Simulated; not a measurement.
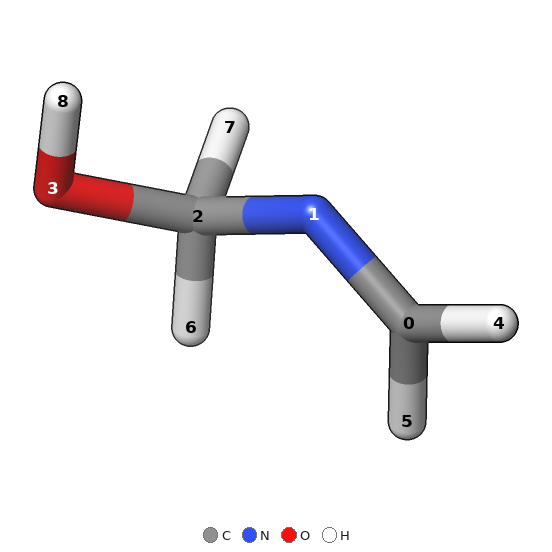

The picture shows the input geometry. Atoms are numbered from 0, in the order of the input.

Input:

```yaml
crystal:
  periodic: [false, false, false]
  atoms:
    - {symbol: C, position_ang: [-1.508479, -0.132905, 0.095960]}
    - {symbol: N, position_ang: [-0.379936, -0.601674, -0.198795]}
    - {symbol: C, position_ang: [0.752762, 0.289828, -0.184719]}
    - {symbol: O, position_ang: [1.810819, -0.275199, 0.531015]}
    - {symbol: H, position_ang: [-2.381001, -0.785181, 0.077288]}
    - {symbol: H, position_ang: [-1.670535, 0.916731, 0.376459]}
    - {symbol: H, position_ang: [0.532566, 1.254068, 0.292592]}
    - {symbol: H, position_ang: [1.028214, 0.472022, -1.234122]}
    - {symbol: H, position_ang: [1.903990, -1.183991, 0.227322]}
basis:
  gaussian: {orbitals: def2-SVP}
hamiltonian: {xc: {name: revPBE}, dispersion: d3bjatm}
md: {timestep: 0.5 fs, n_steps: 30, ensemble: nvt_langevin, temperature: 700, initial_velocities: maxwell_boltzmann, friction: 0.01, seed: 12}
```

Command:

```sh
dft run in.yaml --threads 2 --pin off --events-out ev --progress --plain --max-ram 4352MiB
```

Output (its end):

```
mean field -5685.19774106 eV, -208.9271634186 hartree, gradient 8.8e-6 eV, S^2 0.000000; 1 other end points of the search recorded, 0 dependent functions left out
the calculation of the forces begins
reference -5685.19777606 eV, -208.9271647047 hartree; 16, 16 occupied and 65, 65 virtual orbitals, 921 factors
md step    30: t =    15.00 fs  T =   571.8 K  F+E_penalty+E_count = -5685.55543807 eV  E_kin = 0.665179 eV  (50 SCF iters)
Total energy: -5685.55547307 eV, -208.9403098274 hartree
Atom 0 at    -1.529820    -0.304394     0.055320 Å, force    -1.573660     0.324877     0.324474 eV/Å
Atom 1 at    -0.353313    -0.563703    -0.276685 Å, force     1.980070    -0.062174    -1.066514 eV/Å
Atom 2 at     0.722415     0.407902    -0.109613 Å, force    -0.310486     1.112066     2.426979 eV/Å
Atom 3 at     1.837606    -0.205483     0.562101 Å, force    -0.330395     0.215557    -0.885348 eV/Å
Atom 4 at    -2.353657    -0.986064    -0.221148 Å, force    -0.055832    -0.372382     0.135492 eV/Å
Atom 5 at    -1.857657     0.600262     0.598648 Å, force     0.002312     0.574899     0.155367 eV/Å
Atom 6 at     0.406962     1.430468     0.516365 Å, force     0.592963    -2.209661    -0.881189 eV/Å
Atom 7 at     0.996169     0.810109    -1.091128 Å, force     0.086540    -0.045852    -0.734268 eV/Å
Atom 8 at     2.216839    -0.855239    -0.087257 Å, force    -0.391512     0.462670     0.525007 eV/Å
Dipole moment:    -0.167923     0.111308    -0.228331 e Å
```

Self-consistency was reached.

The run behind this (9 atoms in its input) needed 35 s on 2 threads of Arm Neoverse V1. The host was shared, and the program was a development build.
